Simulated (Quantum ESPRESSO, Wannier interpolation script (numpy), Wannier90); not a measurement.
# Spin Hall response of 2H PtSeTe monolayer, part 2 of 3

Aim: the intrinsic spin Hall conductivity of 2H PtSeTe monolayer and its change with filling.

Quantum ESPRESSO and Wannier90; PBE, plane waves, spinors with spin–orbit coupling; Wannier interpolation.

So far. Step 3 (Relaxation): Over 14 geometries the lattice constant goes from 3.578 to 3.712 Å and the thickness between the outer atoms from 3.27 to 3.09 Å; the total force ends at 0.0013 eV/Å. Step 4 (Self-consistent run): The run, held to time reversal, converged; its Fermi energy lies at 1.92 eV on this program's zero.

## Step 8: Wannier90

Level of this step: PBE plane-wave DFT on spinors with spin-orbit coupling, PseudoDojo norm-conserving fully relativistic potentials; Wannier functions (Wannier90).

The subspace is chosen for smoothness across the zone with the frozen states kept; with no localisation steps the functions are the projections of the trial orbitals on that subspace.

Contents of w.win:

```
num_wann = 28
num_bands = 94
exclude_bands = 1-28
dis_win_max = 19.94
dis_froz_max = 4.17
dis_num_iter = 40
dis_conv_tol = 1e-7
dis_mix_ratio = 0.8
num_iter = 0
conv_tol = 1e-6
conv_window = 4
num_print_cycles = 50
guiding_centres = true
spinors = true
spn_formatted = true
write_u_matrices = true
begin projections
f=0.000000,0.000000,0.502751:s;d
f=0.333333,0.666667,0.592525:s;p
f=0.333333,0.666667,0.404724:s;p
end projections
begin unit_cell_cart
ang
 3.71166488 0.00000000 0.00000000
 -1.85583244 3.21439607 0.00000000
 0.00000000 0.00000000 16.43000000
end unit_cell_cart
begin atoms_frac
Pt 0.00000000 0.00000000 0.50275058
Se 0.33333333 0.66666667 0.59252541
Te 0.33333333 0.66666667 0.40472401
end atoms_frac
mp_grid = 4 4 1
begin kpoints
 0.0000000000 0.0000000000 0.0000000000
 0.0000000000 0.2500000000 0.0000000000
 0.0000000000 0.5000000000 0.0000000000
 ... (the rest of the uniform mesh)
end kpoints
```

Command:

```sh
$ OMP_NUM_THREADS=1 mpirun -n 4 wannier90.x w > wannier90.out
```

The log of the run:

```text
[excerpt: banners, tables of k-points and intermediate centres left out]
                                    SYSTEM
                                    ------
                              Lattice Vectors (Ang)
                    a_1     3.711665   0.000000   0.000000
                    a_2    -1.855832   3.214396   0.000000
                    a_3     0.000000   0.000000  16.430000
                   Unit Cell Volume:     196.02240  (Ang^3)
                        Reciprocal-Space Vectors (Ang^-1)
                    b_1     1.692821   0.977351  -0.000000
                    b_2     0.000000   1.954702   0.000000
                    b_3     0.000000  -0.000000   0.382422
 *----------------------------------------------------------------------------*
 |   Site       Fractional Coordinate          Cartesian Coordinate (Ang)     |
 +----------------------------------------------------------------------------+
 | pt   1   0.00000   0.00000   0.50275   |    0.00000   0.00000   8.26019    |
 | se   1   0.33333   0.66667   0.59253   |   -0.00000   2.14293   9.73519    |
 | te   1   0.33333   0.66667   0.40472   |   -0.00000   2.14293   6.64962    |
 *----------------------------------------------------------------------------*
                                ------------
[... cut ...]
  WF centre and spread   10  (  0.000000, -0.045144,  8.250850 )     1.05198610
  WF centre and spread   11  (  0.000000,  0.045151,  8.250850 )     1.05198655
  WF centre and spread   12  (  0.000000,  0.045151,  8.250850 )     1.05198655
  WF centre and spread   13  ( -0.000017,  2.142941,  9.718574 )     1.15766197
  WF centre and spread   14  ( -0.000017,  2.142941,  9.718574 )     1.15766197
  WF centre and spread   15  ( -0.000001,  2.142931,  9.732371 )     2.05496233
  WF centre and spread   16  ( -0.000001,  2.142931,  9.732371 )     2.05496234
  WF centre and spread   17  (  0.000017,  2.199852,  9.622826 )     2.07265050
  WF centre and spread   18  (  0.000017,  2.199852,  9.622826 )     2.07265051
  WF centre and spread   19  ( -0.000000,  2.082779,  9.622827 )     2.07271022
  WF centre and spread   20  ( -0.000000,  2.082779,  9.622827 )     2.07271022
  WF centre and spread   21  ( -0.000017,  2.142941,  6.670395 )     1.42628487
  WF centre and spread   22  ( -0.000017,  2.142941,  6.670395 )     1.42628487
  WF centre and spread   23  ( -0.000002,  2.142932,  6.536026 )     2.34031780
  WF centre and spread   24  ( -0.000002,  2.142932,  6.536026 )     2.34031780
  WF centre and spread   25  (  0.000016,  2.112069,  6.626161 )     2.18098146
  WF centre and spread   26  (  0.000016,  2.112069,  6.626161 )     2.18098146
  WF centre and spread   27  ( -0.000001,  2.175642,  6.626164 )     2.18113794
  WF centre and spread   28  ( -0.000001,  2.175642,  6.626164 )     2.18113793
  Sum of centres and spreads ( -0.000043, 34.284313,228.466673 )    45.24917540
         Spreads (Ang^2)       Omega I      =    33.100920122
        ================       Omega D      =     0.046570087
                               Omega OD     =    12.101685332
    Final Spread (Ang^2)       Omega Total  =    45.249175542
 Writing checkpoint file w.chk... done
 *---------------------------------------------------------------------------*
 |                               PLOTTING                                    |
 *---------------------------------------------------------------------------*
 *===========================================================================*
 *===========================================================================*
 All done: wannier90 exiting
```

Wannier90's subspace iteration was stopped at its cap, which is common practice; the check of the interpolation is the first test of the model.

This step gave:

- gauge-invariant spread: 33.10 Å²
- diagonal spread: 0.04657 Å²
- off-diagonal spread: 12.10 Å²
- total spread: 45.25 Å²

## Step 9: Check of the interpolation

Before any sum the model is held against the path.

Contents of w.win:

```
(the same file with)
geninterp = true
```

Command:

```sh
$ OMP_NUM_THREADS=1 postw90.x w > geninterp.out
```

The log of the run:

```text
[excerpt: banners, tables of k-points and intermediate centres left out]
                                    SYSTEM
                                    ------
                              Lattice Vectors (Ang)
                    a_1     3.711665   0.000000   0.000000
                    a_2    -1.855832   3.214396   0.000000
                    a_3     0.000000   0.000000  16.430000
                   Unit Cell Volume:     196.02240  (Ang^3)
                        Reciprocal-Space Vectors (Ang^-1)
                    b_1     1.692821   0.977351  -0.000000
                    b_2     0.000000   1.954702   0.000000
                    b_3     0.000000  -0.000000   0.382422
 *----------------------------------------------------------------------------*
 |   Site       Fractional Coordinate          Cartesian Coordinate (Ang)     |
 +----------------------------------------------------------------------------+
 | pt   1   0.00000   0.00000   0.50275   |    0.00000   0.00000   8.26019    |
 | se   1   0.33333   0.66667   0.59253   |   -0.00000   2.14293   9.73519    |
 | te   1   0.33333   0.66667   0.40472   |   -0.00000   2.14293   6.64962    |
 *----------------------------------------------------------------------------*
 *-------------------------------- POSTW90 -----------------------------------*
 |  Number of Wannier Functions               :                28             |
 |  Number of electrons per state             :                 1             |
 |  Scissor shift applied to conduction bands :             0.000             |
 |  Number of valence bands                   :       not defined             |
 |  Fermi energy (eV)                         :             0.000             |
 |  Output verbosity (1=low, 5=high)          :                 1             |
[... cut ...]
 *----------------------------------------------------------------------------*
 *----------------------------------------------------------------------------*
 *------------------------Generic Band Interpolation--------------------------*
 |  Compute Properties at given k-points      :                 T             |
 |  Calculate band gradients                  :                 F             |
 |  Write data into a single file             :                 T             |
 *----------------------------------------------------------------------------*
 *---------------------------------- K-MESH ----------------------------------*
 +----------------------------------------------------------------------------+
 |                    Distance to Nearest-Neighbour Shells                    |
 |                    ------------------------------------                    |
 |          Shell             Distance (Ang^-1)          Multiplicity         |
 |          -----             -----------------          ------------         |
 +----------------------------------------------------------------------------+
 | The b-vectors are chosen automatically                                     |
 | The following shells are used:                       1,  2                 |
 +----------------------------------------------------------------------------+
 |                        Shell   # Nearest-Neighbours                        |
 |                        -----   --------------------                        |
 |                          1               2                                 |
 |                          2               6                                 |
 +----------------------------------------------------------------------------+
 | Completeness relation is fully satisfied [Eq. (B1), PRB 56, 12847 (1997)]  |
 +----------------------------------------------------------------------------+
 |                  b_k Vectors (Ang^-1) and Weights (Ang^2)                  |
 |                  ----------------------------------------                  |
 |            No.         b_k(x)      b_k(y)      b_k(z)        w_b           |
 |            ---        --------------------------------     --------        |
 +----------------------------------------------------------------------------+
 |                           b_k Directions (Ang^-1)                          |
 |                           -----------------------                          |
 |            No.           x           y           z                         |
 |            ---        --------------------------------                     |
 +----------------------------------------------------------------------------+
 Reading restart information from file w.chk :
 written on   at 00:14:24 ... done
 *---------------------------------------------------------------------------*
 |                      Generic Band Interpolation routines                  |
 *---------------------------------------------------------------------------*
 |                                All done.                                  |
 *---------------------------------------------------------------------------*
 *===========================================================================*
 *===========================================================================*
 All done: postw90 exiting
```

Wannier model against the run's bands. Electronic bands along the path, in eV, zero at the Fermi level; # counts the bands kept:

```csv
point,#15,#16,#17,#18,#19,#20,#21,#22
Γ,0.36,0.36,0.57,0.57,1.00,1.00,1.57,1.57
M,-2.16,-2.16,-1.57,-1.57,0.99,0.99,1.34,1.34
K,-2.78,-2.72,-1.36,-0.65,-0.02,0.12,1.12,1.31
Γ,0.36,0.36,0.57,0.57,1.00,1.00,1.57,1.57
```

The same for DFT:

```csv
point,#15,#16,#17,#18,#19,#20,#21,#22
Γ,0.36,0.36,0.57,0.57,1.00,1.00,1.57,1.57
M,-2.16,-2.16,-1.57,-1.57,0.99,0.99,1.34,1.34
K,-2.78,-2.74,-1.35,-0.65,-0.01,0.13,1.13,1.32
Γ,0.36,0.36,0.57,0.57,1.00,1.00,1.57,1.57
```

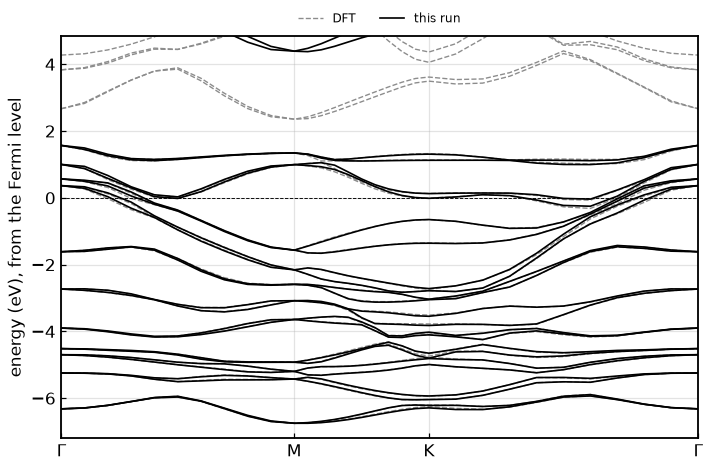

Electronic bands along the path; dashed: DFT.

This step gave:

```
miss along the path near the Fermi energy, r.m.s.  : 0.0249 eV
miss along the path near the Fermi energy, largest : 0.1174 eV
```

## Step 10: Interpolation on dense meshes

The spin Berry curvature peaks sharply where spin–orbit coupling splits states near the Fermi energy, so the sum is repeated on finer meshes, and a temperature smooths the occupation step.

A script takes Wannier90's subspace and gauge as they are, with no iterations of its own, and reads the exact spin matrices. Pairs of states closer than 0.02 eV are damped in the spin and orbital sums (the key broadening serves the optics alone). Meshes are rounded to multiples of the Wannier mesh, and the results are averaged over the point group, which imposes its zeros and equalities. The cell holds 16.4 Å along the normal, vacuum included. Logs give S/cm of that cell; tables and results give the sheet's conductance, and components with a current or field along the normal have no meaning.

Contents of berry.in:

```
seed = w
model = wannier90
reduce_mesh = true
fermi_energy = 1.91920
temperature = 100
threads = 4
electrons = 22
meshes = 52 52 1  108 108 1  164 164 1
outer_window = -12.76 19.94
frozen_window = -12.76 4.17
broadening = 0.2
plane = -0.5 -0.5 -0.0  1 0 0  0 1 0
plane_points = 61
node_window = 0.2
node_mesh = 14
filled_bands = 22
```

Command:

```sh
$ python berry.py berry.in
```

The log of the run:

```text
Wannier interpolation of Berry-phase quantities

 bands 94, functions 28, k-points 16 (4 4 1), neighbours 8
 states in the outer window: 82 to 92; frozen: 26 to 26
 subspace: Omega_I = 33.1009 A^2 [...]; least singular value of the projections 3.73e-01; [...]; share on the trial orbitals 0.9498
 total spread 45.2492 A^2
   n      centre (A)                     spread (A^2)
   1    0.0000    0.0000    7.8555     1.9324
   2    0.0000    0.0000    7.8555     1.9324
   3    0.0000    0.0000    8.2437     1.0400
   4    0.0000    0.0000    8.2437     1.0400
   5    0.0000   -0.0030    8.2385     1.0308
   6    0.0000   -0.0030    8.2385     1.0308
[...]
sums are averaged over 12 operations of the point group (6 with time reversal)
 Fermi level of the model for 22 electrons at 100 K: 1.9304 eV (+11 meV from the typed one)
 model ready after 1 s

 anomalous Hall conductivity at the Fermi level (S/cm)
   mesh            T = 0: yz          zx          xy    |  T: yz          zx          xy       seconds   points summed
   52   52    1          0.0         0.0         0.0  |         0.0         0.0         0.0       1.0      2704
  108  108    1          0.0         0.0         0.0  |         0.0         0.0         0.0       0.5      1200
  164  164    1          0.0         0.0         0.0  |         0.0         0.0         0.0       0.9      2576
 mesh 52 52 1: spin Hall z:xy x:yz y:zx     181.9     -21.4      18.6; orbital     779.7    -148.6     212.2; Nernst   0.000   0.000   0.000
 mesh 108 108 1: spin Hall z:xy x:yz y:zx     186.2     -20.9      18.6; orbital     777.6    -148.6     212.1; Nernst   0.000   0.000   0.000
 mesh 164 164 1: spin Hall z:xy x:yz y:zx     185.1     -20.9      18.2; orbital     776.1    -148.4     213.0; Nernst   0.000   0.000   0.000
 largest part removed by the averaging on the shifted mesh 52 52 1 (noise of model and mesh): ahc 10, shc 12, ohc 17

 at the Fermi level, T = 100 K: states below 21.999, density of states 3.105 /eV a cell
[...]
plasma energies xx yy zz (eV):    2.666    2.666    0.000
[...]
spin Hall conductivity ((hbar/e) S/cm); rows current, columns field
   x      -196.3        0.0        0.0
             0.0      196.3      -20.9
             0.0      -18.2        0.0
   y         0.0      196.3       20.9
           196.3        0.0        0.0
            18.2        0.0        0.0
   z         0.0      185.1        0.0
          -185.1        0.0        0.0
             0.0        0.0        0.0
 orbital (atom-centred) Hall conductivity ((hbar/e) S/cm); rows current, columns field
   x       -45.0        0.0        0.0
             0.0       45.0     -148.4
             0.0     -213.0        0.0
   y         0.0       45.0      148.4
            45.0        0.0        0.0
           213.0        0.0        0.0
   z         0.0      776.1        0.0
          -776.1        0.0        0.0
             0.0        0.0        0.0
 Berry curvature dipole D_ab:   0.0000  -0.0012   0.0000   0.0012   0.0000   0.0000   0.0000   0.0000   0.0000

[...]
curvature map on 61 x 61 points: largest |Omega| x y z (A^2)       13.3       13.6       29.0

 touching points of neighbouring bands within 0.2 eV: 6 found (0 s; the search isn't exhaustive)
    k (fractional)              lower band  E-EF (eV)  Chern number
   0.2310   0.0000   0.0000       23      -0.030 line or unresolved
   0.0000   0.2310   0.0000       23      -0.030 line or unresolved
  -0.1934   0.1934   0.0000       21      -0.153 line or unresolved
   0.1934  -0.1934   0.0000       21      -0.153 line or unresolved
  -0.2310   0.2310   0.0000       23      -0.030 line or unresolved
   0.2310  -0.2310   0.0000       23      -0.030 line or unresolved

 hybrid Wannier centres of the lowest 22 bands of the model
   normal  place   least direct gap (eV)   Z2
   b3      0.0          0.046                  1

 done after 6 s
```

It took 6 s on 4 threads; peak memory 0.14 GiB.

The model follows the run's bands within 1.5 eV of the Fermi energy to 25 meV r.m.s. and 117 meV at worst, inside the 50 and 400 meV that were set as limits.

On the meshes from coarse to fine the spin Hall component z:xy at 100 K reads 0.771, 0.790 and 0.785 (hbar/e) e²/h. The last step changes it by under 1 %, so at the Fermi energy the sum has settled for this model.

The hybrid Wannier centre by k along the second vector; 7 of 22 lines; values in fraction of the first vector:

```csv
k along the second vector,1,2,3,4,5,6,7
0.0,0.015,0.015,0.046,0.046,0.106,0.106,0.243
0.1,0.001,0.016,0.028,0.054,0.093,0.117,0.182
0.2,0.001,0.016,0.022,0.077,0.095,0.149,0.162
0.3,0.001,0.00400,0.008,0.084,0.085,0.193,0.203
0.4,0,0,0.006,0.007,0.083,0.084,0.223
0.5,0.007,0.007,0.084,0.084,0.233,0.233,0.249
0.6,0,0,0.006,0.007,0.083,0.084,0.223
0.7,0.001,0.00400,0.00800,0.084,0.085,0.193,0.203
0.8,0.001,0.016,0.022,0.077,0.095,0.149,0.162
0.9,0.001,0.016,0.028,0.054,0.093,0.117,0.182
1.0,0.015,0.015,0.046,0.046,0.106,0.106,0.243
```

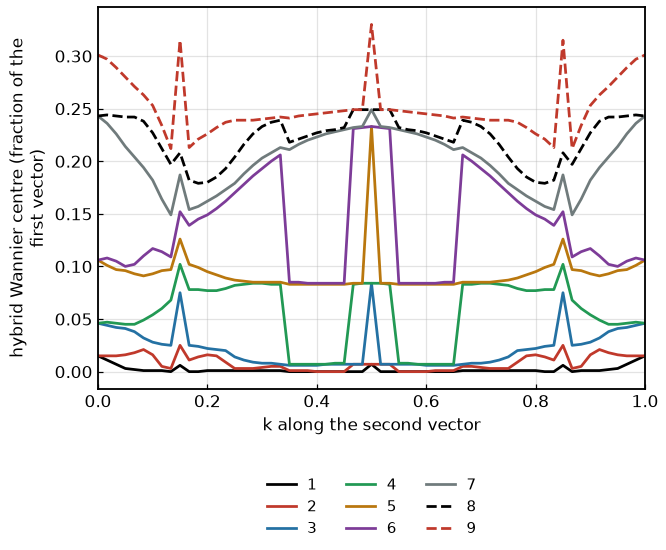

Hybrid Wannier centre against k along the second vector.

The lowest 22 bands of the model come within 46 meV of the next, too close against the model's miss for its index to be trusted.

T = 100 K, mesh [164, 164, 1]. Spin Hall conductivity, z:xy against shift of the Fermi energy, zero at the neutral filling:

```csv
shift of the Fermi energy (eV),"spin Hall conductivity, z:xy ((hbar/e) e²/h)"
-1.4,0.348
-1.2,0.255
-1.0,0.21
-0.8,0.076
-0.6,-0.201
-0.4,0.026
-0.2,0.412
0.0,0.785
0.2,0.479
0.4,0.412
0.6,0.842
0.8,1.41
1.0,2.89
1.2,1.06
1.4,0.0510
```

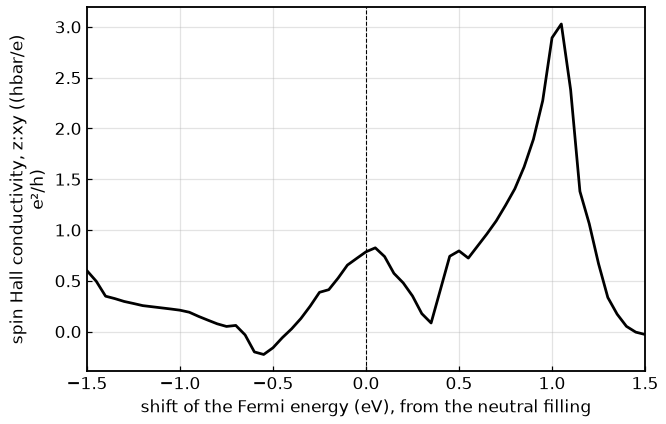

Spin Hall conductivity, z:xy, plotted against shift of the Fermi energy.

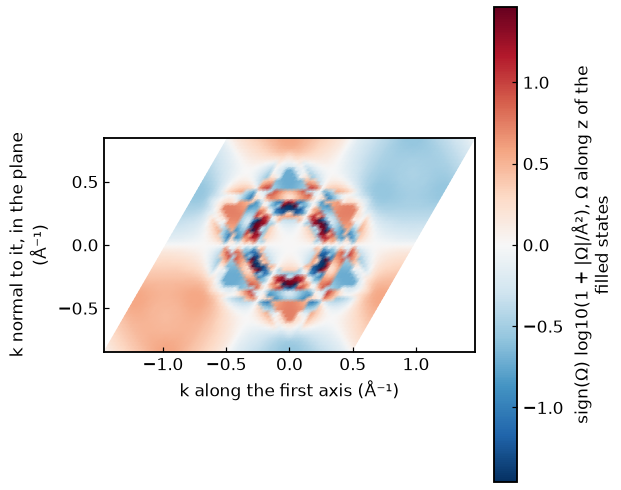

Sign(Ω) log10(1 + |Ω|/Å²), Ω along z of the filled states over k along [1.0, 0.0, 0.0] and k along [0.0, 1.0, 0.0].

(Continued in part 3 of 3.)

[Logs and program files are shortened in this print: banners, set-up blocks, solver, clock and traceback lines can be left out without a mark of their own.]

[Logs are printed without paths, hosts, clocks, repeated set-up lines and the standing remarks that a program may print on its own settings, such as how far it seeks lower states.]

[Hosts, paths, dates, database ids (printed as entryN), source tags and the programs' standing remarks are cut or masked in the printed files.]

[Where a cell is said to come from a database of computed structures, the database is the Materials Project.]

[Lattice constants of own cells that a recipe calls measured were typed without a cited source.]

[This study's Quantum ESPRESSO runs used version 7.5.]
